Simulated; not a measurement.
# Al2FeNi: a trial structure relaxed

Aim: relax Al2FeNi from this start, MAX phase (211) type (P6_3/mmc, No. 194), and see where it ends.

Method: DFT PBE, scalar-relativistic, plane waves, PAW.

### 1 The starting structure

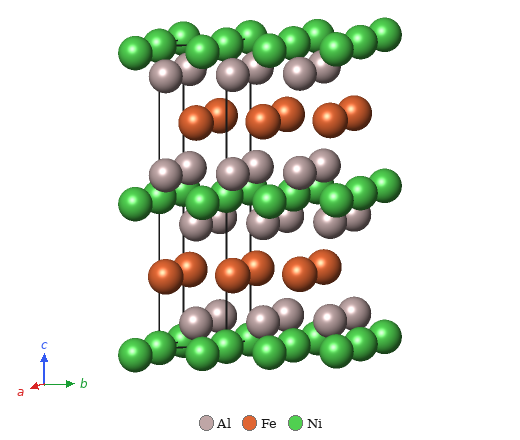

Start, viewed slightly off an axis; aluminium light grey, iron orange, nickel green. 2×3×1 cells are drawn. Atoms on the faces are drawn again on the opposite ones.

Structure file:

```
CELL_PARAMETERS angstrom
2.84656 0.00000 0.00000
-1.42328 2.46519 0.00000
0.00000 0.00000 12.73984
ATOMIC_POSITIONS crystal
Al 0.33333 0.66667 0.41400
Al 0.66667 0.33333 0.91400
Al 0.66667 0.33333 0.58600
Al 0.33333 0.66667 0.08600
Fe 0.33333 0.66667 0.75000
Fe 0.66667 0.33333 0.25000
Ni 0.00000 0.00000 0.50000
Ni 0.00000 0.00000 0.00000
```

### 2 A first look at the start

input.yaml reads:

```yaml
crystal:
  lattice:
    - [2.8465585526, 0.0, 0.0]
    - [-1.4232792763, 2.4651920199, 0.0]
    - [0.0, 0.0, 12.7398424734]
  atoms:
    - { symbol: Al, position: [0.3333333333, 0.6666666667, 0.414] }
    - { symbol: Al, position: [0.6666666667, 0.3333333333, 0.914] }
    - { symbol: Al, position: [0.6666666667, 0.3333333333, 0.586] }
    - { symbol: Al, position: [0.3333333333, 0.6666666667, 0.086] }
    - { symbol: Fe, position: [0.3333333333, 0.6666666667, 0.75], spin: 4.0 }
    - { symbol: Fe, position: [0.6666666667, 0.3333333333, 0.25], spin: 4.0 }
    - { symbol: Ni, position: [0.0, 0.0, 0.5], spin: 2.0 }
    - { symbol: Ni, position: [0.0, 0.0, 0.0], spin: 2.0 }
basis:
  ecutwfc: 420
kpoints:
  mp_grid: { grid: [6, 6, 2] }
hamiltonian:
  xc: pbe
scf:
  occupations: { method: gaussian, width: 0.1 }
  lower_state_search: "off"
output:
  forces: true
  stress: true
  eigenvalues: true
  populations: true
magnetization:
  spin_polarized: true
```

On the command line:

```console
$ dft run input.yaml --threads 1 --pin off --max-ram 2560MiB --backend cpu --events-out ev --progress --plain --runs-dir out
```

Log:

```text
Warning: RAYON_NUM_THREADS=1 ignored (pool sized by the plan → 1); use --threads N
Engine: dft, aarch64-unknown-linux-gnu
Pseudopotentials: kind: paw
Pseudopotential: Al, paw, valence charge 3, recommended cutoff 420 eV (normal), Al.paw
Pseudopotential: Fe, paw, valence charge 16, recommended cutoff 420 eV (normal), Fe.paw
Pseudopotential: Ni, paw, valence charge 18, recommended cutoff 420 eV (normal), Ni.paw
Functional definition: PBE
  parameter kappa = 0.804
  parameter beta = 0.06672455060314922
  exchange = pbe_x(kappa = kappa, mu = beta*pi^2/3)
  correlation = pbe_c(beta = beta)
Crystal: 8 atoms, lattice volume = 89.399 Å³
Basis set: ecut = 420 eV, 1771 PW (Γ), exchange–correlation on 40×40×180 points (8 copies of the dense FFT grid, shifted against one another)
Bands: 56, of which v1, the nominal top of the filled ones, is band 40 counted from 1 (39 counted from 0)
Symmetry: 24 space group operations
Space group: P63/mmc (ITA 194), of the structure as read, at distance tolerance 4.5e-5 Å
Magnetic group: BNS 194.263 (UNI 1493), of the structure as read, at distance tolerance 4.5e-5 Å
k-points: 14 of 72
Non-local potential: Al, projectors of the file, l = 0: 2, l = 1: 2, l = 2: 1
Non-local potential: Fe, projectors of the file, l = 0: 3, l = 1: 2, l = 2: 3, l = 3: 1
Non-local potential: Ni, projectors of the file, l = 0: 3, l = 1: 2, l = 2: 3, l = 3: 1
PAW form: soft (Blöchl's): semilocal exchange-correlation on the pseudo side does not see the compensation charge
PAW one-centre angular grid: Al, 110 points (default); XC on 64 Gauss nodes
PAW one-centre angular grid: Fe, 590 points (default); XC on 64 Gauss nodes
PAW one-centre angular grid: Ni, 590 points (default); XC on 64 Gauss nodes
Initial density: superposition of atomic densities (chi_scale 0.1, normalization cell)
Starting moments: Σ|m| = 12 μB on 4 of 8 sites
Initial wavefunctions: pseudopotential atomic-orbital guess
Functional: x = pbe(κ = 0.804, μ = 0.2195149727645171), c = pbe(β = 0.06672455060314922)
SCF iter   1: F=—  HF=-22782.478636 eV  |F-HF|=—  |Δ(HF+E_count)|=         —  Δρ=1.98e-1 (↑9.21e-2 ↓1.98e-1)  dr2=6.00e1  dr2_m=1.33e1  M=7.192 μB ∫|m|=7.622 μB  β_m=0.30  ethr=3.10e-3  ⟨swp⟩=8.4  Hψ=7327  notcnv=0  defer=14
preconditioner: auto → Kerker (q_TF=auto, 2.678 Å⁻¹)  [metal: Δε(μ)=0.073 eV  Ē_g=10.182 eV  σ=0.100 eV  W_gap=0.38  n_scr=28 (ndim 8)  ℏωp=27.2 eV  f_vac=0.000  D(μ)=4.35/eV (n_scr^D=54)]
spin=Collinear: Kerker preconditioning applied to the charge; magnetization (m = ρ↑ − ρ↓) channel mixes plain (no charge-response kernel on spin).
SCF iter   2: F=—  HF=-22779.546077 eV  |F-HF|=—  |Δ(HF+E_count)|=    2.93e0  Δρ=1.31e-1 (↑1.14e-1 ↓1.31e-1)  dr2=6.19e0  dr2_m=1.09e1  M=5.327 μB ∫|m|=6.327 μB  β_m=0.30  ethr=3.10e-3  ⟨swp⟩=3.5  Hψ=3364  notcnv=0  defer=184
Mixer restart at iter 2: flushing history
spin-set hold released at iteration 2 (the charge has settled, or the pull on large starting moments outlasts its swing): the magnetisation degrees of freedom join the quasi-Newton model from the next iteration; the mixer history was flushed
SCF iter   3: F=—  HF=-22779.293893 eV  |F-HF|=—  |Δ(HF+E_count)|=   2.52e-1  Δρ=9.08e-2 (↑7.96e-2 ↓9.08e-2)  dr2=7.65e0  dr2_m=5.47e0  M=5.775 μB ∫|m|=6.584 μB  β_m=0.49  ethr=3.10e-3  ⟨swp⟩=3.1  Hψ=2944  notcnv=0  defer=193
SCF iter   4: F=—  HF=-22779.316007 eV  |F-HF|=—  |Δ(HF+E_count)|=   2.21e-2  Δρ=7.36e-2 (↑5.83e-2 ↓7.36e-2)  dr2=2.40e0  dr2_m=2.96e0  M=4.626 μB ∫|m|=5.659 μB  β_m=0.75  ethr=3.10e-3  ⟨swp⟩=2.3  Hψ=2043  notcnv=0  defer=184
SCF iter   5: F=—  HF=-22779.297337 eV  |F-HF|=—  |Δ(HF+E_count)|=   1.87e-2  Δρ=2.70e-2 (↑1.04e-2 ↓2.70e-2)  dr2=1.17e0  dr2_m=7.14e-2  M=4.399 μB ∫|m|=5.150 μB  β_m=0.83  ethr=3.00e-3  ⟨swp⟩=2.8  Hψ=2498  notcnv=0  defer=186
SCF iter   6: F=—  HF=-22779.219706 eV  |F-HF|=—  |Δ(HF+E_count)|=   7.76e-2  Δρ=9.14e-3 (↑7.15e-3 ↓9.14e-3)  dr2=7.30e-2  dr2_m=2.73e-2  M=4.414 μB ∫|m|=5.234 μB  β_m=0.69  ethr=1.46e-3  ⟨swp⟩=2.2  Hψ=2236  notcnv=0  defer=186
SCF iter   7: F=—  HF=-22779.212244 eV  |F-HF|=—  |Δ(HF+E_count)|=   7.46e-3  Δρ=6.27e-3 (↑6.27e-3 ↓2.63e-3)  dr2=2.25e-2  dr2_m=1.03e-2  M=4.384 μB ∫|m|=5.193 μB  β_m=0.64  ethr=9.13e-5  ⟨swp⟩=2.0  Hψ=2832  notcnv=0  defer=186
SCF iter   8: F=—  HF=-22779.210450 eV  |F-HF|=—  |Δ(HF+E_count)|=   1.79e-3  Δρ=2.51e-3 (↑2.51e-3 ↓1.66e-3)  dr2=2.13e-3  dr2_m=2.67e-3  M=4.338 μB ∫|m|=5.134 μB  β_m=0.82  ethr=2.81e-5  ⟨swp⟩=2.0  Hψ=2245  notcnv=0  defer=186
SCF iter   9: F=—  HF=-22779.211731 eV  |F-HF|=—  |Δ(HF+E_count)|=   1.28e-3  Δρ=1.26e-3 (↑1.26e-3 ↓1.15e-3)  dr2=9.80e-4  dr2_m=7.94e-4  M=4.311 μB ∫|m|=5.102 μB  β_m=0.87  ethr=2.66e-6  ⟨swp⟩=2.0  Hψ=1910  notcnv=0  defer=186
SCF iter  10: F=—  HF=-22779.211811 eV  |F-HF|=—  |Δ(HF+E_count)|=   8.04e-5  Δρ=6.25e-4 (↑3.56e-4 ↓6.25e-4)  dr2=2.04e-4  dr2_m=1.91e-4  M=4.289 μB ∫|m|=5.076 μB  β_m=0.92  ethr=1.23e-6  ⟨swp⟩=2.1  Hψ=1885  notcnv=0  defer=186
SCF iter  11: F=—  HF=-22779.211855 eV  |F-HF|=—  |Δ(HF+E_count)|=   4.40e-5  Δρ=3.43e-4 (↑2.15e-4 ↓3.43e-4)  dr2=1.37e-4  dr2_m=4.67e-5  M=4.281 μB ∫|m|=5.068 μB  β_m=0.96  ethr=2.55e-7  ⟨swp⟩=2.1  Hψ=1751  notcnv=0  defer=186
SCF iter  12: F=—  HF=-22779.211860 eV  |F-HF|=—  |Δ(HF+E_count)|=   5.41e-6  Δρ=4.18e-5 (↑4.18e-5 ↓2.58e-5)  dr2=2.75e-6  dr2_m=2.34e-7  M=4.272 μB ∫|m|=5.060 μB  β_m=0.92  ethr=1.71e-7  ⟨swp⟩=1.5  Hψ=1516  notcnv=0  defer=186
SCF iter  13: F=—  HF=-22779.211908 eV  |F-HF|=—  |Δ(HF+E_count)|=   4.73e-5  Δρ=2.89e-5 (↑1.88e-5 ↓2.89e-5)  dr2=1.68e-6  dr2_m=4.43e-8  M=4.271 μB ∫|m|=5.059 μB  β_m=0.89  ethr=3.44e-9  ⟨swp⟩=2.0  Hψ=2041  notcnv=0  defer=186
SCF iter  14: F=—  HF=-22779.211908 eV  |F-HF|=—  |Δ(HF+E_count)|=   1.55e-7  Δρ=6.46e-6 (↑6.44e-6 ↓6.46e-6)  dr2=1.05e-7  dr2_m=1.35e-9  M=4.271 μB ∫|m|=5.059 μB  β_m=0.85  ethr=2.11e-9  ⟨swp⟩=2.0  Hψ=1862  notcnv=0  defer=186
SCF iter  15: F=-22779.211908 eV  HF=-22779.211908 eV  |F-HF|=3.52e-9  |Δ(HF+E_count)|=   1.56e-8  Δρ=1.37e-6 (↑1.37e-6 ↓1.22e-6)  dr2=4.19e-9  dr2_m=1.25e-10  M=4.271 μB ∫|m|=5.059 μB  ethr=1.25e-10  ⟨swp⟩=12.4  Hψ=6952  notcnv=0
SCF 1 converged in 15 iterations: F = -22779.211908 eV  dr2 = 4.19e-9
SCF converged after 15 iterations
Magnetization: 4.2713 μB (42.1356 up, 37.8644 down)
Absolute magnetization: 5.0639 μB (∫|ρ↑−ρ↓|, with the PAW one-centre terms)
Spin contamination: 0.2638 ħ² per cell (⟨S²⟩ above its minimum at these occupations)
Per-site moments (μB) at R_I (Å): [(-0.009281010001267154, 0.8147645160271096), (-0.009281010001267413, 0.8147645160271096), (-0.00928101000126671, 0.8147645160271094), (-0.009281010001266951, 0.8147645160271095), (2.284983448680777, 1.0965273018603758), (2.2849834486807774, 1.0965273018603758), (-0.027038588094386758, 0.8147645160271094), (-0.027038588094386643, 0.8147645160271095)]
Free energy (F): -22779.211908 eV
Harris-Foulkes:  -22779.211908 eV  (|F-HF|=3.52e-9)
Internal energy: -22779.186355 eV  (E = F + TS)
E sigma→0 (E₀):  -22779.199131 eV
Entropy (-TS):   -0.025553 eV (-3.194 meV/atom)
Fermi energy:    15.660928 eV
--- Per-component energies (eV) ---
  E_band       = -1132.366816
  E_kinetic    = 1418.344424
  E_local      = -14645.537846  (includes V_loc(G=0)·N_el)
  E_nonlocal   = 1783.844772
  E_hartree    = 6336.921755
  E_xc         = -581.343423
  E_vxc        = -660.047712  (∫ρ·V_xc dr)
  E_paw        = -7886.399565  (= ΣΔE_a)
  E_vpaw       = -1702.824039  (= ΣTr[D̂ρ^β])
  E_aug_tail   = 0.002790  (compensation charges beyond the density's cutoff)
  E_ewald      = -9205.019262
  E_smearing   = -0.025553  (= −TS)
  E_closure    = 0.000000  (closes the sum)
  Σ components = -22779.211908   (vs F -22779.211908, Δ=0.00e0)
--- Forces (eV/Å), atoms counted from 1 ---
  atom   1  Al     0.00000000    -0.00000000    -9.83789491
  atom   2  Al    -0.00000000    -0.00000000    -9.83789491
  atom   3  Al    -0.00000000    -0.00000000     9.83789491
  atom   4  Al     0.00000000    -0.00000000     9.83789491
  atom   5  Fe    -0.00000000     0.00000000     0.00000000
  atom   6  Fe    -0.00000000    -0.00000000     0.00000000
  atom   7  Ni     0.00000000    -0.00000000     0.00000000
  atom   8  Ni     0.00000000    -0.00000000     0.00000000
  max |Σ_I F_I| component: 1.78e-15 eV/Å
--- Stress (GPa, compression-positive) ---
       76.742146       0.000000       0.000000
        0.000000      76.742146       0.000000
        0.000000       0.000000      77.833401
  P = ⅓ Tr σ = 77.1059 GPa (771.059 kbar)
--- Band table (eV; the first three rows and the last of 28) ---
  k-point 0 ↑: bands = ["-89.1884", "-89.1884", "-72.4675", "-72.4675", "-49.7287", "-49.7287", "-49.7287", "-49.7287", "-49.6251", "-49.6251", "-38.5033", "-38.5033", "-38.5033", "-38.5033", "-38.4872", "-38.4872", "2.8865", "3.0390", "6.2403", "7.4964", "8.1023", "9.4238", "10.5167", "10.5167", "10.5168", "10.5168", "11.3510", "11.5851", "11.5851", "11.5876", "11.5876", "11.6949", "13.4813", "13.4875", "13.4875", "13.4911", "13.4911", "13.9027", "13.9027", "13.9129", "13.9129", "14.4896", "15.0601", "18.1515", "22.3549", "25.0859", "25.0859", "25.1617", "25.1617", "26.7983", "27.3830", "27.3830", "27.6609", "27.6924", "27.7745", "27.7745"]
  k-point 1 ↑: bands = ["-89.1884", "-89.1884", "-72.4675", "-72.4675", "-49.7287", "-49.7287", "-49.7287", "-49.7287", "-49.6251", "-49.6251", "-38.5033", "-38.5033", "-38.5033", "-38.5033", "-38.4872", "-38.4872", "2.9588", "2.9588", "6.6793", "6.6793", "8.9698", "8.9698", "10.5167", "10.5167", "10.5167", "10.5167", "11.4989", "11.4989", "11.5864", "11.5864", "11.5864", "11.5864", "13.4893", "13.4893", "13.4893", "13.4893", "13.7068", "13.7068", "13.9078", "13.9078", "13.9078", "13.9078", "16.7339", "16.7339", "24.1393", "24.1393", "25.1233", "25.1233", "25.1233", "25.1233", "27.5423", "27.5423", "27.5423", "27.5423", "27.6942", "27.6942"]
  k-point 2 ↑: bands = ["-89.1891", "-89.1891", "-72.4651", "-72.4651", "-49.7388", "-49.7388", "-49.7313", "-49.7313", "-49.6239", "-49.6239", "-38.5246", "-38.5246", "-38.5087", "-38.5087", "-38.4845", "-38.4844", "3.5944", "3.7421", "6.8224", "7.8944", "8.7017", "9.7371", "10.2422", "10.2500", "10.8120", "10.8121", "11.1340", "11.4885", "11.5677", "11.5731", "11.6768", "12.4555", "13.2907", "13.2918", "13.2989", "13.5316", "13.6988", "13.7626", "13.7660", "13.8256", "13.8403", "15.2867", "15.4475", "19.0722", "20.7686", "20.9644", "22.5607", "22.8713", "23.0482", "23.8111", "24.4986", "26.0905", "26.2575", "26.4332", "26.7889", "27.4757"]
  k-point 13 ↓: bands = ["-89.2285", "-89.2285", "-69.8607", "-69.8607", "-49.7917", "-49.7917", "-49.7917", "-49.7917", "-49.6580", "-49.6580", "-36.0691", "-36.0691", "-35.9620", "-35.9620", "-35.9611", "-35.9611", "8.8777", "8.8777", "8.9248", "8.9248", "10.0972", "10.0972", "10.1377", "10.1377", "10.5353", "10.5353", "12.9997", "12.9997", "13.2702", "13.2702", "13.3228", "13.3228", "13.4299", "13.4299", "14.2826", "14.2826", "14.4243", "14.4243", "15.2597", "15.2597", "15.5666", "15.5666", "16.8232", "16.8232", "17.7801", "17.7801", "18.5829", "18.5829", "19.0478", "19.0478", "20.6775", "20.6775", "21.0456", "21.0456", "25.3883", "25.3883"]
--- Löwdin populations: 8 sites ---
  site symbol       q [e]    m [muB]
     0     Al      3.1647    -0.0735
     1     Al      3.1647    -0.0735
     2     Al      3.1647    -0.0735
     3     Al      3.1647    -0.0735
     4     Fe     15.5212     2.3307
     5     Fe     15.5212     2.3307
     6     Ni     17.8241    -0.0239
     7     Ni     17.8241    -0.0239
  spilling = 0.008134 (of n_electrons = 80.000000)
```

Wall time 13 s (1 thread of Arm Neoverse V2, shared host); peak memory 0.43 GiB.

Site by site:

```tsv
atom	moment in the atom's sphere (μB)	Löwdin electrons
Al1	-0.01	3.16
Al2	-0.01	3.16
Al3	-0.01	3.16
Al4	-0.01	3.16
Fe5	2.28	15.52
Fe6	2.28	15.52
Ni7	-0.03	17.82
Ni8	-0.03	17.82
```

The Löwdin counts miss 0.65 of the 80 electrons, which the atomic orbitals do not span, so they are no charges.

From the probe: pressure 77.1 GPa, largest force 9.84 eV/Å, gap on this mesh none (metal). With stress or forces this large, a rough relaxation on a coarse mesh goes ahead of the careful one.

(Continued in part 2 of 3.)
